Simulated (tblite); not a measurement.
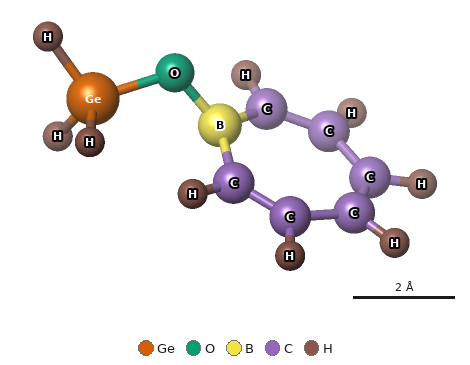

Fig. 1: The structure as given in the input (ball-and-stick view, seen at a tilt). Sticks mark near contacts. Bond lengths as drawn: B–C 1.56 to 1.58 Å, B–O 1.44 Å, C–C 1.32 to 1.48 Å, C–H 1.07 to 1.10 Å, Ge–H 1.55 to 1.56 Å and Ge–O 1.77 Å.

# Geometry relaxation of C6H9BGeO (part 1 of 2)

- system: C6H9BGeO
- method: GFN2-xTB geometry optimisation, gas phase (tblite 0.8.0)

It belongs to a series of runs on one base structure; here: H on B replaced by OGeH3.

## The input
```
{"job": {"kind": "relax", "xc": "GFN2-xTB", "basis": "xTB"}, "charge": 0, "multiplicity": 1}
Ge     3.281200    -0.282600    -0.103500
O      1.865400    -0.292000     0.956600
B      0.588000    -0.340200     0.288300
C      0.249500     0.842900    -0.696600
C     -0.952700     1.353100    -0.938200
C     -2.279900     0.990300    -0.411900
C     -2.633400    -0.021300     0.360800
C     -1.817100    -1.109300     0.939900
C     -0.485900    -1.279200     0.922700
H      4.588700    -0.367300     0.746900
H      3.411600     1.017300    -0.940300
H      3.324900    -1.520400    -1.051400
H      1.096100     1.261400    -1.189900
H     -0.986800     2.182300    -1.667500
H     -3.087900     1.672900    -0.693200
H     -3.697600    -0.019600     0.604300
H     -2.366000    -1.902500     1.446300
H     -0.106800    -2.179400     1.415300
```

The first line tells a small driver script what to run in tblite; the rest is the geometry in Å.

Hardware: 1 CPU thread, shared host.

Run as:
```bash
OMP_NUM_THREADS=1 python <driver script> task.json out
```

## The program's output
```
step      E/eV     max force
  0    -670.12870    2.577
  1    -670.38401    1.443
  2    -670.50537    1.136
  3    -670.64354    0.712
  4    -670.67699    0.435
  5    -670.69623    0.366
  6    -670.71317    0.326
  7    -670.73495    0.334
  8    -670.74885    0.261
  9    -670.75895    0.215
 10    -670.76765    0.227
 11    -670.77631    0.306
 12    -670.78521    0.284
 13    -670.79319    0.225
 14    -670.80060    0.215
 15    -670.80811    0.267
 16    -670.81507    0.289
 17    -670.82070    0.169
 18    -670.82506    0.149
 19    -670.82965    0.187
 20    -670.83557    0.251
 21    -670.84196    0.229
 22    -670.84729    0.166
 23    -670.85118    0.163
 24    -670.85420    0.168
 25    -670.85758    0.200
 26    -670.86149    0.156
 27    -670.86527    0.149
 28    -670.86872    0.143
 29    -670.87207    0.166
 30    -670.87509    0.139
 31    -670.87753    0.102
 32    -670.87967    0.102
 33    -670.88188    0.116
 34    -670.88429    0.120
 35    -670.88662    0.094
 36    -670.88839    0.073
 37    -670.88951    0.078
 38    -670.89023    0.069
 39    -670.89087    0.074
 40    -670.89157    0.087
 41    -670.89227    0.074
 42    -670.89275    0.063
 43    -670.89301    0.042
 44    -670.89316    0.030
 45    -670.89329    0.033
 46    -670.89341    0.034
 47    -670.89350    0.022
 48    -670.89355    0.017
 49    -670.89357    0.013
 50    -670.89360    0.014
 51    -670.89363    0.011
 52    -670.89365    0.014
 53    -670.89368    0.012
 54    -670.89369    0.012
 55    -670.89370    0.008
```

## Trajectory as extended XYZ (Å, eV, eV/Å), 27 of the 56 frames kept, from step=0 to step=55
```
18
Properties=species:S:1:pos:R:3:forces:R:3 step=0 energy=-670.12870
Ge    3.2812   -0.2826   -0.1035    0.8910  -0.0090   0.1210
O     1.8654   -0.2920    0.9566   -0.6390  -0.5620  -1.8370
B     0.5880   -0.3402    0.2883    0.4190   1.1370   1.4840
C     0.2495    0.8429   -0.6966    0.2360  -1.8770   1.0610
C    -0.9527    1.3531   -0.9382   -1.8170   0.6540  -0.6170
C    -2.2799    0.9903   -0.4119    1.6030   1.5920  -1.2400
C    -2.6334   -0.0213    0.3608    0.1700  -1.9990   1.5330
C    -1.8171   -1.1093    0.9399   -1.0550   0.5370  -0.5020
C    -0.4859   -1.2792    0.9227    0.8730   0.1900  -0.5180
H     4.5887   -0.3673    0.7469   -0.7270   0.0360  -0.0880
H     3.4116    1.0173   -0.9403   -0.1370  -0.4130   0.2300
H     3.3249   -1.5204   -1.0514   -0.2360   0.4670   0.3380
H     1.0961    1.2614   -1.1899    0.3950   0.4400  -0.3830
H    -0.9868    2.1823   -1.6675   -0.1950  -0.2370   0.4360
H    -3.0879    1.6729   -0.6932    0.4050  -0.1170  -0.0920
H    -3.6976   -0.0196    0.6043    0.2680  -0.4620   0.1710
H    -2.3660   -1.9025    1.4463   -0.3320   0.3520  -0.0550
H    -0.1068   -2.1794    1.4153   -0.1210   0.2710  -0.0430
18
Properties=species:S:1:pos:R:3:forces:R:3 step=2 energy=-670.50537
Ge    3.3063   -0.2829   -0.1009    0.3400   0.0010  -0.1310
O     1.8553   -0.3102    0.9028    0.4610  -0.4810  -0.9200
B     0.5951   -0.3088    0.3318   -0.3160   0.5170   0.6260
C     0.2410    0.8050   -0.6768   -0.2260   0.2240  -0.2590
C    -0.9774    1.3592   -0.9506    0.4140  -0.3840   0.0160
C    -2.2505    1.0069   -0.4238   -0.1670  -0.3540   0.3840
C    -2.6201   -0.0464    0.3812    0.1530   0.5110  -0.2640
C    -1.8320   -1.1018    0.9281    0.4400  -0.1970  -0.0990
C    -0.4733   -1.2701    0.9081   -0.2870   0.1540  -0.0160
H     4.5667   -0.3662    0.7456   -0.4060   0.0170   0.1560
H     3.4077    1.0043   -0.9330   -0.0530  -0.3000   0.1690
H     3.3177   -1.5055   -1.0407   -0.1520   0.3580   0.2530
H     1.1007    1.2701   -1.1968   -0.4870  -0.2060   0.2200
H    -0.9923    2.1798   -1.6585   -0.1020   0.1040   0.0190
H    -3.0766    1.6704   -0.6967    0.3450  -0.1320  -0.0470
H    -3.6902   -0.0346    0.6101    0.3670  -0.3670   0.1090
H    -2.3763   -1.8918    1.4446   -0.2300   0.2550  -0.0900
H    -0.1103   -2.1712    1.4137   -0.0940   0.2810  -0.1240
18
Properties=species:S:1:pos:R:3:forces:R:3 step=4 energy=-670.67699
Ge    3.3381   -0.2830   -0.1109   -0.1030  -0.0050  -0.2870
O     1.8778   -0.3515    0.8181    0.1580  -0.2950  -0.0900
B     0.5802   -0.2594    0.3889   -0.0070   0.0050  -0.2880
C     0.2270    0.7952   -0.6758    0.1530   0.3430   0.0950
C    -0.9740    1.3448   -0.9590   -0.1390   0.0360   0.0220
C    -2.2404    0.9995   -0.4118    0.0140   0.1870  -0.1680
C    -2.6023   -0.0381    0.3818   -0.1460  -0.1810   0.1360
C    -1.8249   -1.1055    0.9152    0.1030   0.0380   0.0250
C    -0.4752   -1.2557    0.9027   -0.0920   0.1540   0.3670
H     4.5321   -0.3648    0.7589    0.0290  -0.0090   0.4340
H     3.4029    0.9799   -0.9195    0.0550   0.0520  -0.0480
H     3.3047   -1.4762   -1.0203   -0.0040  -0.0070  -0.0610
H     1.0755    1.2624   -1.1888   -0.1520  -0.1750   0.0480
H    -1.0019    2.1822   -1.6514   -0.0560  -0.0660  -0.0460
H    -3.0503    1.6623   -0.7020    0.0600   0.0110  -0.0240
H    -3.6646   -0.0658    0.6208    0.1570  -0.1540   0.0700
H    -2.3959   -1.8701    1.4366   -0.1040   0.0490  -0.1450
H    -0.1172   -2.1499    1.4051    0.0750   0.0180  -0.0390
18
Properties=species:S:1:pos:R:3:forces:R:3 step=6 energy=-670.71317
Ge    3.3433   -0.2836   -0.1282    0.1600  -0.0250   0.0840
O     1.8894   -0.3807    0.7887   -0.2470  -0.1610  -0.0600
B     0.5777   -0.2474    0.3887    0.2160  -0.2020  -0.0690
C     0.2272    0.8106   -0.6668   -0.2040   0.0580   0.2480
C    -0.9786    1.3443   -0.9607   -0.0100   0.0830   0.0620
C    -2.2396    1.0004   -0.4123   -0.0310  -0.0310   0.0060
C    -2.5998   -0.0401    0.3844    0.0490   0.0350  -0.0460
C    -1.8236   -1.1037    0.9144    0.1240   0.0690   0.0880
C    -0.4742   -1.2414    0.9221   -0.0320   0.2010   0.1420
H     4.5225   -0.3648    0.7880   -0.1490   0.0050   0.2050
H     3.4052    0.9777   -0.9197    0.0760   0.1810  -0.1310
H     3.3013   -1.4702   -1.0201    0.0630  -0.1770  -0.2240
H     1.0634    1.2524   -1.1865    0.2310   0.0950  -0.1780
H    -1.0081    2.1789   -1.6529   -0.0580  -0.0220  -0.1210
H    -3.0416    1.6623   -0.7057   -0.1220   0.0820  -0.0440
H    -3.6518   -0.0837    0.6287   -0.1190  -0.0660   0.0620
H    -2.4072   -1.8617    1.4254   -0.0690  -0.0840  -0.0850
H    -0.1142   -2.1431    1.4009    0.1210  -0.0400   0.0620
18
Properties=species:S:1:pos:R:3:forces:R:3 step=8 energy=-670.74885
Ge    3.3568   -0.2861   -0.1424    0.1660  -0.0540   0.1940
O     1.8900   -0.4234    0.7574   -0.0620  -0.0600  -0.1310
B     0.5850   -0.2510    0.3790    0.0070  -0.0550   0.1970
C     0.2232    0.8360   -0.6438   -0.0500  -0.1020  -0.0260
C    -0.9854    1.3516   -0.9576    0.1090   0.0540   0.0960
C    -2.2451    1.0014   -0.4131   -0.0650   0.0360   0.0480
C    -2.5974   -0.0399    0.3846   -0.0150   0.0700   0.0140
C    -1.8188   -1.0969    0.9219    0.0850   0.0570   0.0960
C    -0.4697   -1.2169    0.9566   -0.0370  -0.0760  -0.1130
H     4.5029   -0.3646    0.8357   -0.2500   0.0070  -0.0120
H     3.4141    0.9890   -0.9295    0.0880   0.0630  -0.0450
H     3.3038   -1.4772   -1.0372    0.1530  -0.0930  -0.1810
H     1.0625    1.2456   -1.1937    0.1130   0.1400  -0.0680
H    -1.0188    2.1730   -1.6640   -0.0470   0.0050  -0.1180
H    -3.0416    1.6675   -0.7123   -0.1800   0.0160  -0.0220
H    -3.6457   -0.1066    0.6406   -0.1460   0.0390  -0.0330
H    -2.4220   -1.8588    1.4059    0.0610  -0.1060  -0.0290
H    -0.1026   -2.1364    1.4003    0.0710   0.0590   0.1330
18
Properties=species:S:1:pos:R:3:forces:R:3 step=11 energy=-670.77631
Ge    3.3789   -0.2953   -0.1445   -0.1650  -0.0440  -0.2540
O     1.8913   -0.4668    0.7151    0.0810  -0.0040  -0.0200
B     0.5871   -0.2510    0.3901   -0.0530   0.1250  -0.0990
C     0.2228    0.8458   -0.6333    0.0860   0.0150  -0.0990
C    -0.9850    1.3648   -0.9461   -0.1130   0.0110  -0.0180
C    -2.2549    1.0104   -0.4087    0.0230   0.0730   0.0470
C    -2.6004   -0.0329    0.3905   -0.0660   0.0270   0.0730
C    -1.8141   -1.0859    0.9370   -0.0630  -0.0140  -0.0420
C    -0.4672   -1.2092    0.9718   -0.0380  -0.0420  -0.0350
H     4.4608   -0.3644    0.8779   -0.0080  -0.0250   0.1010
H     3.4333    0.9984   -0.9380    0.0970  -0.1470   0.1020
H     3.3277   -1.4870   -1.0682    0.2270   0.1100  -0.0030
H     1.0660    1.2528   -1.2004   -0.1200  -0.0080   0.1240
H    -1.0320    2.1655   -1.6832    0.0220  -0.0800   0.0510
H    -3.0601    1.6700   -0.7192   -0.0130  -0.0930   0.0270
H    -3.6533   -0.1196    0.6438    0.0130   0.0930  -0.0970
H    -2.4234   -1.8666    1.3867    0.1070  -0.0290   0.0310
H    -0.0863   -2.1228    1.4169   -0.0170   0.0310   0.1120
18
Properties=species:S:1:pos:R:3:forces:R:3 step=13 energy=-670.79319
Ge    3.3848   -0.3061   -0.1599   -0.0600  -0.0170  -0.0950
O     1.8946   -0.4946    0.6831   -0.0970   0.0690  -0.0100
B     0.5854   -0.2430    0.3952    0.0190  -0.0410  -0.2130
C     0.2225    0.8500   -0.6350   -0.0650   0.0580   0.0950
C    -0.9878    1.3731   -0.9374   -0.1560  -0.0520  -0.0840
C    -2.2609    1.0217   -0.3997    0.0370  -0.0620   0.0690
C    -2.6059   -0.0243    0.4000    0.0350  -0.0060  -0.0060
C    -1.8160   -1.0788    0.9446    0.0220  -0.0650  -0.1010
C    -0.4680   -1.2087    0.9742   -0.0070   0.1560   0.0700
H     4.4264   -0.3662    0.9101   -0.0030  -0.0400   0.0030
H     3.4556    0.9935   -0.9358    0.0780  -0.1080   0.0700
H     3.3662   -1.4865   -1.0925    0.2140   0.0670  -0.0110
H     1.0630    1.2618   -1.1970   -0.0700  -0.0120   0.0540
H    -1.0395    2.1551   -1.6940    0.0280  -0.0300   0.0870
H    -3.0773    1.6642   -0.7217    0.0850  -0.0650   0.0420
H    -3.6617   -0.1184    0.6369    0.0260   0.0780  -0.0510
H    -2.4138   -1.8765    1.3773    0.0140   0.0190   0.0740
H    -0.0764   -2.1099    1.4401   -0.0990   0.0530   0.0060
18
Properties=species:S:1:pos:R:3:forces:R:3 step=15 energy=-670.80811
Ge    3.3840   -0.3161   -0.1758    0.1090  -0.0140   0.2430
O     1.8915   -0.5078    0.6599   -0.0930   0.0650  -0.0850
B     0.5832   -0.2405    0.3840   -0.0200  -0.1360  -0.0720
C     0.2158    0.8572   -0.6330   -0.0680   0.0020   0.1220
C    -0.9968    1.3737   -0.9351   -0.0340  -0.0420  -0.0510
C    -2.2637    1.0274   -0.3888   -0.0030  -0.1460   0.0030
C    -2.6087   -0.0201    0.4082    0.0510  -0.0590  -0.0800
C    -1.8178   -1.0778    0.9432    0.0670  -0.0460  -0.0170
C    -0.4684   -1.2000    0.9786   -0.0130   0.1450   0.0680
H     4.4000   -0.3710    0.9312   -0.0590  -0.0500  -0.1220
H     3.4789    0.9814   -0.9286    0.0500   0.0340  -0.0250
H     3.4136   -1.4815   -1.1123    0.1570  -0.0410  -0.0630
H     1.0554    1.2691   -1.1898   -0.0110   0.0400  -0.0300
H    -1.0430    2.1461   -1.6963   -0.0300   0.0790   0.0180
H    -3.0854    1.6545   -0.7197    0.0520   0.0310   0.0390
H    -3.6673   -0.1093    0.6265   -0.0010   0.0090   0.0370
H    -2.4032   -1.8834    1.3769   -0.0550   0.0470   0.0700
H    -0.0770   -2.0956    1.4590   -0.1000   0.0830  -0.0550
18
Properties=species:S:1:pos:R:3:forces:R:3 step=17 energy=-670.82070
Ge    3.3902   -0.3267   -0.1791    0.0880  -0.0130   0.1440
O     1.8856   -0.5212    0.6283    0.0020  -0.0040  -0.1000
B     0.5791   -0.2446    0.3686   -0.0300  -0.0180   0.0640
C     0.2061    0.8674   -0.6236    0.0490  -0.0440  -0.0460
C    -1.0073    1.3719   -0.9359    0.0470   0.0340  -0.0110
C    -2.2668    1.0255   -0.3811   -0.0300  -0.0900  -0.1150
C    -2.6095   -0.0226    0.4121   -0.0450  -0.0640  -0.1000
C    -1.8176   -1.0789    0.9416   -0.0170   0.0140   0.0840
C    -0.4686   -1.1820    0.9907   -0.0550  -0.0310  -0.0050
H     4.3712   -0.3791    0.9490    0.0300  -0.0630  -0.0490
H     3.5049    0.9724   -0.9236    0.0310   0.0660  -0.0350
H     3.4688   -1.4783   -1.1349    0.1060  -0.0260  -0.0020
H     1.0452    1.2769   -1.1841   -0.0090   0.0610  -0.0220
H    -1.0497    2.1425   -1.6977   -0.0710   0.1010   0.0020
H    -3.0884    1.6475   -0.7154   -0.0130   0.0780   0.0380
H    -3.6701   -0.1035    0.6209   -0.0120  -0.0600   0.0920
H    -2.3985   -1.8852    1.3793   -0.0570   0.0410   0.0640
H    -0.0832   -2.0757    1.4731   -0.0160   0.0190  -0.0020
18
Properties=species:S:1:pos:R:3:forces:R:3 step=19 energy=-670.82965
Ge    3.4037   -0.3362   -0.1768   -0.0240   0.0220  -0.1540
O     1.8819   -0.5402    0.5888    0.0290  -0.0490  -0.0320
B     0.5749   -0.2461    0.3632    0.0020   0.0750  -0.0010
C     0.2008    0.8745   -0.6181    0.0500  -0.0130  -0.1380
C    -1.0128    1.3738   -0.9365   -0.0100   0.0430  -0.0120
C    -2.2716    1.0195   -0.3835   -0.0300  -0.0010  -0.1240
C    -2.6130   -0.0283    0.4091   -0.0820  -0.0130  -0.0620
C    -1.8193   -1.0771    0.9472   -0.0780   0.0350   0.0570
C    -0.4715   -1.1681    1.0026   -0.0380  -0.1010  -0.0400
H     4.3471   -0.3899    0.9680    0.1520  -0.0690   0.0850
H     3.5286    0.9698   -0.9223    0.0240  -0.0030   0.0270
H     3.5194   -1.4769   -1.1536    0.0790   0.0340   0.0910
H     1.0364    1.2869   -1.1818    0.0180   0.0520   0.0040
H    -1.0617    2.1454   -1.6998   -0.0410   0.0510   0.0530
H    -3.0918    1.6477   -0.7107   -0.0240   0.0460   0.0230
H    -3.6723   -0.1074    0.6246   -0.0250  -0.0640   0.0660
H    -2.4008   -1.8833    1.3829   -0.0390   0.0200   0.0890
H    -0.0866   -2.0580    1.4852    0.0400  -0.0670   0.0680
18
Properties=species:S:1:pos:R:3:forces:R:3 step=21 energy=-670.84196
Ge    3.4210   -0.3468   -0.1800   -0.0380   0.0440  -0.2210
O     1.8768   -0.5633    0.5360    0.0350  -0.0770   0.0300
B     0.5686   -0.2450    0.3551    0.0070   0.0250  -0.1390
C     0.1953    0.8801   -0.6238   -0.0340   0.0390  -0.0980
C    -1.0199    1.3780   -0.9396   -0.1050  -0.0080  -0.0330
C    -2.2809    1.0080   -0.3972   -0.0420   0.0650   0.0120
C    -2.6241   -0.0380    0.3977   -0.0330   0.0370   0.0450
C    -1.8277   -1.0733    0.9585   -0.0230   0.0000  -0.0460
C    -0.4792   -1.1588    1.0115    0.0230  -0.0680  -0.0470
H     4.3300   -0.4117    0.9921    0.1460  -0.0500   0.0950
H     3.5625    0.9663   -0.9178    0.0110  -0.0300   0.0680
H     3.5974   -1.4728   -1.1697    0.0180   0.0410   0.1340
H     1.0276    1.3075   -1.1790    0.0600   0.0360   0.0000
H    -1.0809    2.1570   -1.6963    0.0160   0.0180   0.0790
H    -3.0983    1.6524   -0.7010   -0.0260  -0.0100  -0.0410
H    -3.6792   -0.1152    0.6348   -0.0350  -0.0320  -0.0210
H    -2.4069   -1.8784    1.4002   -0.0240   0.0380   0.1030
H    -0.0907   -2.0399    1.5068    0.0450  -0.0710   0.0790
18
Properties=species:S:1:pos:R:3:forces:R:3 step=23 energy=-670.85118
Ge    3.4263   -0.3487   -0.1857    0.0650   0.0190   0.0440
O     1.8741   -0.5670    0.5183    0.0240  -0.0750  -0.0060
B     0.5636   -0.2476    0.3390   -0.0020  -0.0960  -0.1320
C     0.1907    0.8806   -0.6391   -0.0430   0.0160  -0.0070
C    -1.0278    1.3775   -0.9458   -0.0620  -0.0200  -0.0160
C    -2.2891    1.0001   -0.4085   -0.0380   0.0490   0.1080
C    -2.6341   -0.0447    0.3891    0.0280   0.0350   0.0930
C    -1.8354   -1.0737    0.9618    0.0520  -0.0320  -0.0530
C    -0.4848   -1.1630    1.0069    0.0380  -0.0160  -0.0470
H     4.3411   -0.4304    0.9955    0.0150  -0.0100  -0.0140
H     3.5804    0.9635   -0.9100    0.0020   0.0390   0.0320
H     3.6451   -1.4683   -1.1646   -0.0370  -0.0290   0.0560
H     1.0270    1.3247   -1.1769    0.0060   0.0150  -0.0070
H    -1.0896    2.1714   -1.6848    0.0070   0.0390   0.0300
H    -3.1026    1.6565   -0.6947   -0.0480  -0.0300  -0.0850
H    -3.6870   -0.1171    0.6398   -0.0160  -0.0200  -0.0610
H    -2.4112   -1.8709    1.4261   -0.0070   0.0870   0.0570
H    -0.0953   -2.0365    1.5219    0.0160   0.0270   0.0090
18
Properties=species:S:1:pos:R:3:forces:R:3 step=25 energy=-670.85758
Ge    3.4318   -0.3476   -0.1871    0.0760  -0.0180   0.1840
O     1.8743   -0.5728    0.5122   -0.0210  -0.0290  -0.0920
B     0.5615   -0.2570    0.3180    0.0400  -0.1100  -0.0350
C     0.1858    0.8817   -0.6499   -0.0020  -0.0630   0.0260
C    -1.0366    1.3762   -0.9502    0.0420   0.0240   0.0420
C    -2.2965    1.0001   -0.4076    0.0060   0.0130   0.0460
C    -2.6384   -0.0457    0.3911    0.0330   0.0180   0.0240
C    -1.8367   -1.0760    0.9599    0.0400   0.0230   0.0200
C    -0.4850   -1.1686    0.9994    0.0120  -0.0030  -0.0660
H     4.3524   -0.4415    0.9955   -0.0500   0.0190  -0.0540
H     3.5895    0.9653   -0.9029   -0.0020   0.0660   0.0120
H     3.6668   -1.4682   -1.1556   -0.0520  -0.0560  -0.0020
H     1.0275    1.3351   -1.1761   -0.0830   0.0000  -0.0040
H    -1.0933    2.1826   -1.6752   -0.0340   0.0390   0.0060
H    -3.1091    1.6565   -0.6977   -0.0480  -0.0430  -0.0530
H    -3.6929   -0.1192    0.6377    0.0180  -0.0260  -0.0320
H    -2.4136   -1.8602    1.4461    0.0170   0.0810   0.0220
H    -0.0961   -2.0345    1.5309    0.0060   0.0680  -0.0430
18
Properties=species:S:1:pos:R:3:forces:R:3 step=28 energy=-670.86872
Ge    3.4589   -0.3532   -0.1791   -0.1090  -0.0290  -0.0520
O     1.8745   -0.6129    0.4533   -0.0020   0.0400  -0.0820
B     0.5632   -0.2805    0.2785    0.0140  -0.0020  -0.0260
C     0.1736    0.8816   -0.6603    0.0200  -0.0440   0.0010
C    -1.0511    1.3820   -0.9484    0.0440   0.0670   0.1060
C    -2.3104    1.0043   -0.4019    0.0330  -0.0190  -0.1020
C    -2.6425   -0.0439    0.3977   -0.0110  -0.0090  -0.0930
C    -1.8344   -1.0697    0.9644   -0.0110   0.1140   0.0860
C    -0.4831   -1.1695    0.9872   -0.0020  -0.0010  -0.0250
H     4.3465   -0.4614    1.0172    0.0020   0.0350   0.0600
H     3.6176    0.9736   -0.8859   -0.0040  -0.0380   0.0760
H     3.7176   -1.4724   -1.1491   -0.0290   0.0040   0.0150
H     1.0111    1.3555   -1.1756   -0.0770  -0.0270  -0.0200
H    -1.1127    2.2034   -1.6596   -0.0020  -0.0260   0.0560
H    -3.1290    1.6480   -0.7110    0.0030  -0.0690   0.0270
H    -3.6987   -0.1362    0.6332    0.0380   0.0180  -0.0010
H    -2.4183   -1.8292    1.4793    0.0800   0.0090   0.0320
H    -0.0916   -2.0131    1.5483    0.0120  -0.0210  -0.0570
```

Cost: the GFN2-xTB geometry optimisation behind this (18 atoms in its input) took 0.45 s of wall time on one thread of Arm Neoverse V1, with a peak memory of 0.18 GiB. The machine was shared with other jobs, which can slow a run.
